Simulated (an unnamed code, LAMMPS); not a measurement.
# Structural relaxation of K+ BF4- in propylene carbonate and diethyl carbonate, from a frame at 330 K (197 atoms), part 2 of 4

Aim: bring K+ BF4- in propylene carbonate and diethyl carbonate, from a frame at 330 K (197 atoms) to a nearby minimum of the energy and see what moves.

unnamed code; Kohn-Sham DFT, PBEsol, PAW (set soft_2), plane waves.

The cell: 55 C, 36 O, 100 H, 1 B, 4 F and 1 K. The network of contacts between molecules at the start is that of the classical potential that made the cell. The functional has no dispersion term. Sampling is at Γ alone, for a cell whose shortest periodic width is 13 Å.

So far. Step 3 (Single point at the start): Neighbours are counted within 1.34 Å (H-C), 1.85 Å (C-C), 1.73 Å (C-O), 3.15 Å (O-K), 1.72 Å (F-B), 3.27 Å (F-K).

## (4) Cell and atoms relaxed

The cell is relaxed with the atoms, since the starting lattice needn't suit this functional.

input.yaml reads:

```yaml
crystal:
  lattice:
    - [13.0393, 0.0, 0.0]
    - [0.0, 13.0393, 0.0]
    - [0.0, 0.0, 13.0393]
  atoms:
    [... the 197 atom lines of step 3 ...]
kpoints:
  mp_grid: { grid: [1, 1, 1] }
hamiltonian:
  xc: pbesol
scf:
  occupations: { method: fermi_dirac, width: 0.05 }
output:
  forces: true
relax:
  f_tol: 0.05
  max_steps: 200
  cell: {}
```

Command:

```console
dft run input.yaml --threads 4 --pin off --max-ram 8192MiB --backend cpu --events-out ev --progress --plain --runs-dir out
```

Numbers of over 12 decimals in the logs are rounded to 6 here.

The log of the run:

```text
[...]
Crystal: 197 atoms, lattice volume = 2216.985 Å³
Basis set: ecut = 420 eV, 43387 PW (Γ), exchange–correlation on 180×180×180 points (8 copies of the dense FFT grid, shifted against one another)
Bands: 485, of which v1, the nominal top of the filled ones, is band 288 counted from 1 (287 counted from 0)
Symmetry: 1 space group operations
[...]
k-points: 1
[...]
SCF iter   1: F=—  HF=-40190.724122 eV  |F-HF|=—  |Δ(HF+E_count)|=         —  Δρ=7.48e-3  dr2=1.03e0  ethr=1.77e-3  ⟨swp⟩=6.0  Hψ=2232  notcnv=0  defer=77
[...]
SCF iter  11: F=-40190.535961 eV  HF=-40190.535961 eV  |F-HF|=2.55e-9  |Δ(HF+E_count)|=   2.10e-8  Δρ=9.48e-7  dr2=2.12e-8  ethr=1.74e-11  ⟨swp⟩=4.0  Hψ=1268  notcnv=0
SCF 1 converged in 11 iterations: F = -40190.535961 eV  dr2 = 2.12e-8
[...]
relax step   1: F+E_penalty+E_count = -40190.53596123 eV  Δ(F+E_penalty+E_count) = +0.000e0 eV  max|allowed force component| = 3.421e0 eV/Å  Δτ_max = 0.0000 Å  P = +1.880 GPa  Ω = 2216.985 Å³  (11 SCF iters, dr2 threshold 1.00e-7 eV, accepted)
[... from here on, the SCF cycles and remarks between the steps are left out ...]
relax step   2: F+E_penalty+E_count = -40196.76108632 eV  Δ(F+E_penalty+E_count) = -6.225e0 eV  max|allowed force component| = 1.591e0 eV/Å  Δτ_max = 0.1995 Å  P = -0.070 GPa  Ω = 2281.480 Å³  energy of the carried Pulay correction = -1.795e-1 eV  (8 SCF iters, dr2 threshold 1.97e-5 eV, accepted)
relax step   3: F+E_penalty+E_count = -40197.94489328 eV  Δ(F+E_penalty+E_count) = -1.184e0 eV  max|allowed force component| = 1.074e0 eV/Å  Δτ_max = 0.1912 Å  P = -0.634 GPa  Ω = 2305.004 Å³  energy of the carried Pulay correction = -2.437e-1 eV  (7 SCF iters, dr2 threshold 1.97e-5 eV, accepted)
relax step   4: F+E_penalty+E_count = -40198.56520821 eV  Δ(F+E_penalty+E_count) = -6.203e-1 eV  max|allowed force component| = 3.844e-1 eV/Å  Δτ_max = 0.1949 Å  P = -0.333 GPa  Ω = 2282.631 Å³  energy of the carried Pulay correction = -1.827e-1 eV  (8 SCF iters, dr2 threshold 1.97e-5 eV, accepted)
relax step   5: F+E_penalty+E_count = -40198.91825412 eV  Δ(F+E_penalty+E_count) = -3.530e-1 eV  max|allowed force component| = 3.113e-1 eV/Å  Δτ_max = 0.1949 Å  P = -0.095 GPa  Ω = 2255.500 Å³  energy of the carried Pulay correction = -1.078e-1 eV  (9 SCF iters, dr2 threshold 9.23e-6 eV, accepted)
relax step   6: F+E_penalty+E_count = -40199.06855293 eV  Δ(F+E_penalty+E_count) = -1.503e-1 eV  max|allowed force component| = 2.609e-1 eV/Å  Δτ_max = 0.1950 Å  P = -0.177 GPa  Ω = 2261.952 Å³  energy of the carried Pulay correction = -1.257e-1 eV  (9 SCF iters, dr2 threshold 6.06e-6 eV, accepted)
relax step   7: F+E_penalty+E_count = -40199.18518290 eV  Δ(F+E_penalty+E_count) = -1.166e-1 eV  max|allowed force component| = 2.559e-1 eV/Å  Δτ_max = 0.1950 Å  P = -0.139 GPa  Ω = 2262.699 Å³  energy of the carried Pulay correction = -1.278e-1 eV  (9 SCF iters, dr2 threshold 4.25e-6 eV, accepted)
relax step   8: F+E_penalty+E_count = -40199.26846187 eV  Δ(F+E_penalty+E_count) = -8.328e-2 eV  max|allowed force component| = 1.799e-1 eV/Å  Δτ_max = 0.1947 Å  P = -0.183 GPa  Ω = 2259.509 Å³  energy of the carried Pulay correction = -1.189e-1 eV  (9 SCF iters, dr2 threshold 4.09e-6 eV, accepted)
relax step   9: F+E_penalty+E_count = -40199.28502626 eV  Δ(F+E_penalty+E_count) = -1.656e-2 eV  max|allowed force component| = 5.195e-1 eV/Å  Δτ_max = 0.1948 Å  P = +0.216 GPa  Ω = 2255.606 Å³  energy of the carried Pulay correction = -1.081e-1 eV  (9 SCF iters, dr2 threshold 2.02e-6 eV, accepted)
relax step  10: F+E_penalty+E_count = -40199.30270398 eV  Δ(F+E_penalty+E_count) = -1.768e-2 eV  max|allowed force component| = 8.202e-1 eV/Å  Δτ_max = 0.1903 Å  P = -0.443 GPa  Ω = 2248.832 Å³  energy of the carried Pulay correction = -8.928e-2 eV  (8 SCF iters, dr2 threshold 1.69e-5 eV, rejected (line search))
relax step  11: F+E_penalty+E_count = -40199.20735195 eV  Δ(F+E_penalty+E_count) = +7.767e-2 eV  max|allowed force component| = 6.864e-1 eV/Å  Δτ_max = 0.0913 Å  P = +0.158 GPa  Ω = 2245.297 Å³  energy of the carried Pulay correction = -7.944e-2 eV  (13 SCF iters, rejected (line search))
relax step  12: F+E_penalty+E_count = -40199.37589502 eV  Δ(F+E_penalty+E_count) = -9.087e-2 eV  max|allowed force component| = 7.604e-2 eV/Å  Δτ_max = 0.0440 Å  P = -0.013 GPa  Ω = 2249.778 Å³  energy of the carried Pulay correction = -9.192e-2 eV  (12 SCF iters, accepted)
relax step  13: F+E_penalty+E_count = -40199.41156233 eV  Δ(F+E_penalty+E_count) = -3.567e-2 eV  max|allowed force component| = 1.046e-1 eV/Å  Δτ_max = 0.0960 Å  P = -0.056 GPa  Ω = 2246.111 Å³  energy of the carried Pulay correction = -8.170e-2 eV  (9 SCF iters, dr2 threshold 3.61e-7 eV, accepted)
relax step  14: F+E_penalty+E_count = -40199.45160758 eV  Δ(F+E_penalty+E_count) = -4.005e-2 eV  max|allowed force component| = 2.592e-1 eV/Å  Δτ_max = 0.1464 Å  P = -0.161 GPa  Ω = 2241.712 Å³  energy of the carried Pulay correction = -6.943e-2 eV  (9 SCF iters, dr2 threshold 6.84e-7 eV, accepted)
[...]
relax step  40: F+E_penalty+E_count = -40199.82283178 eV  Δ(F+E_penalty+E_count) = -4.162e-3 eV  max|allowed force component| = 7.592e-2 eV/Å  Δτ_max = 0.0928 Å  P = -0.036 GPa  Ω = 2218.422 Å³  energy of the carried Pulay correction = -4.054e-3 eV  (12 SCF iters, accepted)
[...]
relax step  46: F+E_penalty+E_count = -40199.83953150 eV  Δ(F+E_penalty+E_count) = -3.124e-3 eV  max|allowed force component| = 5.124e-2 eV/Å  Δτ_max = 0.0782 Å  P = -0.031 GPa  Ω = 2220.278 Å³  energy of the carried Pulay correction = -9.291e-3 eV  (12 SCF iters, accepted)
[...]
relax step  50: F+E_penalty+E_count = -40199.85919051 eV  Δ(F+E_penalty+E_count) = -7.700e-3 eV  max|allowed force component| = 4.710e-2 eV/Å  Δτ_max = 0.0000 Å  P = -0.006 GPa  Ω = 2219.773 Å³  stress off target by 6.38e-2 GPa  SCF on the basis re-selected at this cell (its energy is not comparable with the rows above)  (6 SCF iters)
[...]
relax step  52: F+E_penalty+E_count = -40199.85651919 eV  Δ(F+E_penalty+E_count) = +4.100e-3 eV  max|allowed force component| = 7.597e-2 eV/Å  Δτ_max = 0.0444 Å  P = -0.034 GPa  Ω = 2223.310 Å³  energy of the carried Pulay correction = -1.186e-2 eV  (8 SCF iters, dr2 threshold 1.49e-6 eV, accepted)
relax step  53: F+E_penalty+E_count = -40199.86134151 eV  Δ(F+E_penalty+E_count) = -4.822e-3 eV  max|allowed force component| = 7.340e-2 eV/Å  Δτ_max = 0.0672 Å  P = -0.031 GPa  Ω = 2222.619 Å³  energy of the carried Pulay correction = -9.992e-3 eV  (9 SCF iters, dr2 threshold 3.61e-7 eV, accepted)
relax step  54: F+E_penalty+E_count = -40199.86643876 eV  Δ(F+E_penalty+E_count) = -5.097e-3 eV  max|allowed force component| = 6.706e-2 eV/Å  Δτ_max = 0.0196 Å  P = -0.022 GPa  Ω = 2221.329 Å³  energy of the carried Pulay correction = -6.240e-3 eV  (7 SCF iters, dr2 threshold 3.37e-7 eV, accepted)
relax step  55: F+E_penalty+E_count = -40199.87281391 eV  Δ(F+E_penalty+E_count) = -6.375e-3 eV  max|allowed force component| = 5.160e-2 eV/Å  Δτ_max = 0.0433 Å  P = -0.019 GPa  Ω = 2219.650 Å³  energy of the carried Pulay correction = -1.516e-3 eV  (8 SCF iters, dr2 threshold 2.81e-7 eV, accepted)
relax step  56: F+E_penalty+E_count = -40199.87718682 eV  Δ(F+E_penalty+E_count) = -4.373e-3 eV  max|allowed force component| = 3.957e-2 eV/Å  Δτ_max = 0.0538 Å  P = -0.016 GPa  Ω = 2218.597 Å³  energy of the carried Pulay correction = +1.355e-3 eV  (9 SCF iters, dr2 threshold 1.66e-7 eV, accepted)
relax step  57: F+E_penalty+E_count = -40199.88602389 eV  Δ(F+E_penalty+E_count) = -8.837e-3 eV  max|allowed force component| = 3.979e-2 eV/Å  Δτ_max = 0.0000 Å  P = -0.013 GPa  Ω = 2218.597 Å³  stress off target by 5.28e-2 GPa  SCF on the basis re-selected at this cell (its energy is not comparable with the rows above)  (6 SCF iters)
relax step  58: F+E_penalty+E_count = -40199.88877521 eV  Δ(F+E_penalty+E_count) = -2.751e-3 eV  max|allowed force component| = 1.020e-1 eV/Å  Δτ_max = 0.0933 Å  P = -0.028 GPa  Ω = 2219.168 Å³  energy of the carried Pulay correction = -2.170e-3 eV  (11 SCF iters, dr2 threshold 6.97e-9 eV, accepted)
relax step  59: F+E_penalty+E_count = -40199.88366867 eV  Δ(F+E_penalty+E_count) = +5.107e-3 eV  max|allowed force component| = 8.373e-2 eV/Å  Δτ_max = 0.0254 Å  P = +0.019 GPa  Ω = 2221.091 Å³  energy of the carried Pulay correction = -7.814e-3 eV  (7 SCF iters, dr2 threshold 6.50e-7 eV, accepted)
relax step  60: F+E_penalty+E_count = -40199.88690647 eV  Δ(F+E_penalty+E_count) = -3.238e-3 eV  max|allowed force component| = 2.406e-2 eV/Å  Δτ_max = 0.0340 Å  P = -0.007 GPa  Ω = 2220.436 Å³  energy of the carried Pulay correction = -5.934e-3 eV  (7 SCF iters, dr2 threshold 4.38e-7 eV, accepted)
relax step  61: F+E_penalty+E_count = -40199.89831199 eV  Δ(F+E_penalty+E_count) = -1.141e-2 eV  max|allowed force component| = 2.401e-2 eV/Å  Δτ_max = 0.0000 Å  P = -0.001 GPa  Ω = 2220.436 Å³  stress off target by 3.90e-2 GPa  SCF on the basis re-selected at this cell (its energy is not comparable with the rows above)  (6 SCF iters)
[...]
SCF converged after 6 iterations
Free energy (F): -40199.898312 eV
[...]
Internal energy: -40199.898312 eV  (E = F + TS)
E sigma→0 (E₀):  -40199.898312 eV
Fermi energy:    1.145635 eV
[...]
--- Forces (eV/Å), atoms counted from 1 ---
  atom   1  C      0.00368140     0.00265732     0.00054693
  atom   2  C     -0.00333079    -0.00387033    -0.00084032
  atom   3  O     -0.00609450    -0.00489561    -0.00301483
  atom   4  C      0.02401259     0.01357112     0.00884029
  atom   5  O     -0.00955819    -0.00512503    -0.00557101
  atom   6  O     -0.00379429    -0.00264644    -0.00091113
  atom   7  C     -0.00459888     0.00145420     0.00105651
  atom   8  C      0.00088473    -0.00293811    -0.00074160
  atom   9  H     -0.00090211    -0.00044250     0.00018891
  atom  10  H     -0.00038571    -0.00062195     0.00111517
  atom  11  H     -0.00006829     0.00042422    -0.00057204
  atom  12  H     -0.00085396     0.00008346    -0.00208193
  atom  13  H     -0.00160496     0.00071419    -0.00046991
  atom  14  H     -0.00097284     0.00051828     0.00027334
[...]
atom 196  F      0.00410156     0.00024410     0.00053370
  atom 197  K     -0.00033638    -0.00126006    -0.00063226
  max |Σ_I F_I| component: 1.84e-5 eV/Å
--- Stress (GPa, compression-positive) ---
       -0.029740      -0.002789      -0.011292
       -0.002789      -0.005174       0.015390
       -0.011293       0.015390       0.031414
  P = ⅓ Tr σ = -0.0012 GPa (-0.012 kbar)
--- Relaxed structure (58 steps of the walk, 56 accepted, 3 SCFs on fresh bases) ---
  F+E_penalty+E_count = -40199.89831199 eV   max|allowed force component| = 2.401e-2 eV/Å   (the final SCF, on the basis selected at the relaxed cell)
  cell:  # Å, volume = 2220.4363 Å³
    - [12.759691, -0.00943845, -0.116544]
    - [-0.00943845, 13.032400, 0.153476]
    - [-0.116544, 0.153476, 13.355721]
  atoms:
    - { symbol: C, position: [0.108865, 0.564804, -0.000558987] }
    - { symbol: C, position: [0.194505, 0.631671, 0.041719] }
    - { symbol: O, position: [0.166549, 0.738709, 0.034209] }
    - { symbol: C, position: [0.116651, 0.775734, 0.112841] }
[...]
- { symbol: K, position: [0.280807, 0.238645, 0.00458918] }
```

It took 10 min on 4 threads of AMD EPYC 9R45, shared host; peak memory 3.3 GiB.

The steps of the relaxation (22 of 61):

| step | energy less that of the first step (eV) | largest force component (eV/Å) | pressure (GPa) | volume (Å³) |
| --- | --- | --- | --- | --- |
| 1 | 0.0000 | 3.4206 | 1.88 | 2216.99 |
| 4 | -8.0292 | 0.3844 | -0.33 | 2282.63 |
| 7 | -8.6492 | 0.2560 | -0.14 | 2262.70 |
| 10 | -8.7667 | 0.8202 | -0.44 | 2248.83 |
| 12 | -8.8399 | 0.0760 | -0.01 | 2249.78 |
| 15 | -8.9601 | 0.3995 | -0.29 | 2235.62 |
| 18 | -9.0844 | 0.3791 | 0.28 | 2227.44 |
| 21 | -9.1316 | 0.2537 | 0.03 | 2227.72 |
| 24 | -9.1803 | 0.1000 | -0.07 | 2223.00 |
| 27 | -9.1881 | 0.2783 | 0.07 | 2226.75 |
| 30 | -9.2269 | 0.1234 | 0.02 | 2221.57 |
| 32 | -9.2416 | 0.0843 | -0.06 | 2220.88 |
| 35 | -9.2622 | 0.1930 | -0.10 | 2219.21 |
| 38 | -9.2773 | 0.1365 | -0.12 | 2218.42 |
| 41 | -9.2871 | 0.1528 | -0.11 | 2219.42 |
| 44 | -9.2964 | 0.1274 | -0.11 | 2220.00 |
| 47 | -9.3086 | 0.1438 | -0.05 | 2220.24 |
| 50* | -9.3232 | 0.0471 | -0.01 | 2219.77 |
| 52 | -9.3206 | 0.0760 | -0.03 | 2223.31 |
| 55 | -9.3369 | 0.0516 | -0.02 | 2219.65 |
| 58 | -9.3528 | 0.1020 | -0.03 | 2219.17 |
| 61* | -9.3624 | 0.0240 | 0.00 | 2220.44 |

Relaxation steps marked * repeat the geometry before them on a plane-wave basis chosen anew for their cell, so energy and pressure can jump there. Other such steps can lie between the rows shown. Relaxation steps 10, 11 were tried and not accepted.

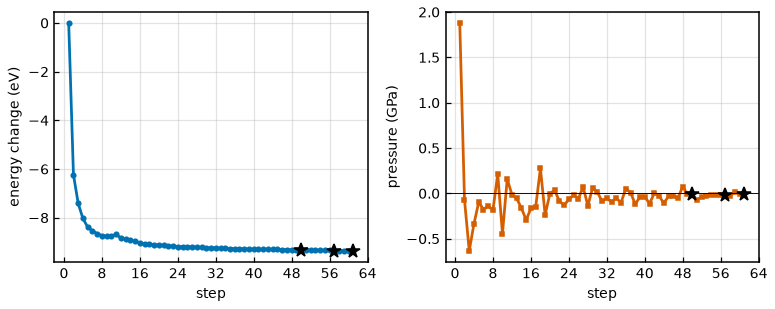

Energy and pressure along the relaxation. Stars mark steps on a basis chosen anew.

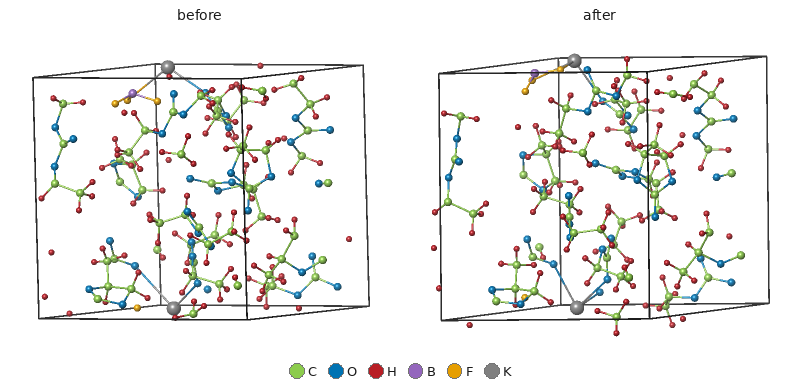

The structure before and after the relaxation, drawn at the same scale. Bonds to atoms that aren't drawn are left out.

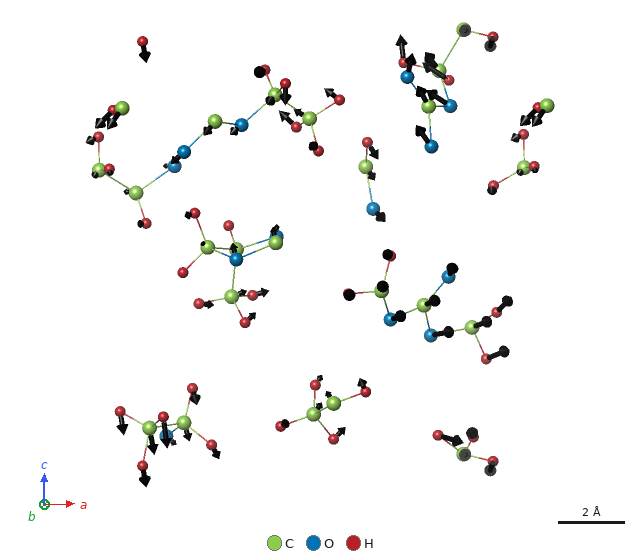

Displacements in the relaxation, scaled, measured against the changing cell; the longest in the cell stands for 2.54 Å. Drawn is a slice 4 Å thick, seen along the normal of the ac plane. Bonds to atoms that aren't drawn are left out.

| cell as run | before | after | change |
| --- | --- | --- | --- |
| a (Å) | 13.039 | 12.760 | -2.1 % |
| b (Å) | 13.039 | 13.033 | -0.0 % |
| c (Å) | 13.039 | 13.357 | +2.4 % |
| α (°) | 90.00 | 88.67 | -1.5 % |
| β (°) | 90.00 | 91.02 | +1.1 % |
| γ (°) | 90.00 | 90.09 | +0.1 % |
| volume (Å³/atom) | 11.25 | 11.27 | +0.2 % |

The atoms that moved most (Å, as changes of fractional coordinates times the final cell):

| atom | dx | dy | dz | length |
| --- | --- | --- | --- | --- |
| H117 | -0.017 | 2.402 | -0.824 | 2.540 |
| H126 | -2.040 | 0.711 | 1.205 | 2.474 |
| O39 | 1.013 | -2.122 | 0.402 | 2.386 |
| H48 | 1.071 | -2.021 | 0.670 | 2.383 |
| H54 | -0.098 | -1.735 | 1.574 | 2.344 |
| H30 | 1.809 | 0.319 | -1.024 | 2.103 |
| C38 | 0.834 | -1.837 | 0.524 | 2.085 |
| H86 | -1.062 | 1.793 | 0.039 | 2.084 |

The relaxation changed the energy by -47.5 meV/atom, and atoms moved by 1.2 Å r.m.s., 2.5 Å at most.

(Continued in part 3 of 4.)

[Logs are printed without paths, hosts, clocks, repeated set-up lines and the standing remarks that a program may print on its own settings, such as how far it seeks lower states.]

[Hosts, paths, dates, database ids (printed as entryN), source tags and the programs' standing remarks are cut or masked in the printed files.]
